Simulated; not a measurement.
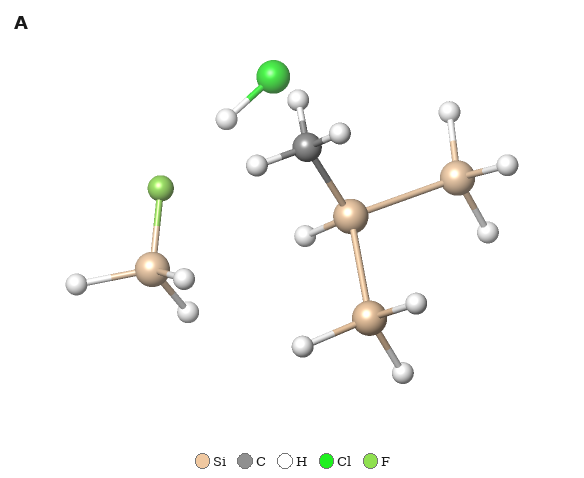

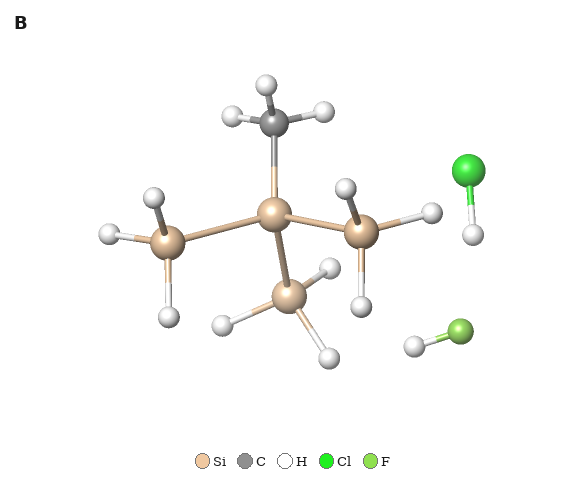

2 stationary structures of one formula. Geometries: PBE0-D4/def2-TZVP. Electronic energies: CCSD(T)/CBS (MP2 limit from def2-TZVPP and def2-QZVPP plus CCSD(T) − MP2), without zero-point energy. No frequency run is at hand to confirm each as a minimum. Each is one conformer, not always the lowest.

> Which is lowest in energy, and by how much?

A is lowest; B lies 27.1 kcal/mol above it (a minimum).
